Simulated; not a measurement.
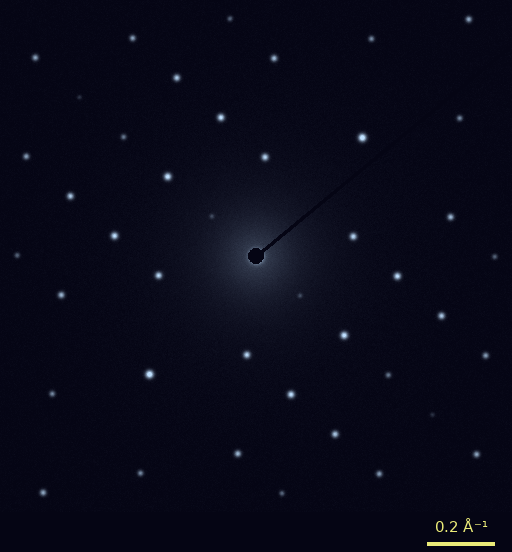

Kinematic zone-axis pattern, calculated for 300 keV electrons with B = 0.8 Å².

Q: Read the repeat vectors of the pattern off the scale bar.

A: The spots form a rectangular net whose two shortest vectors correspond to d = 5.59 Å and 4.17 Å, 90.0° apart.

Q: What is the point symmetry of the pattern, intensities included?

A: 2mm. A zero-layer kinematic pattern is always centrosymmetric (Friedel's law).

Q: What was simulated?

A: This cannot be fixed from one zone alone; the pattern is [100] of CmAs, space group Cmcm (No. 63), a = 4.23 Å, b = 11.18 Å, c = 4.17 Å. The net vectors are 0 2 0 (weak) and 0 0 1 (itself extinct). Structure: the input geometry of an electronic-structure calculation (not necessarily at equilibrium); the starting structure was generated, so it need not be a known form of this composition.

Timing: the LDA single point behind this (4 atoms in its input) needed 20 s (wall time) on 4 threads (processor not recorded). The program was a development build.
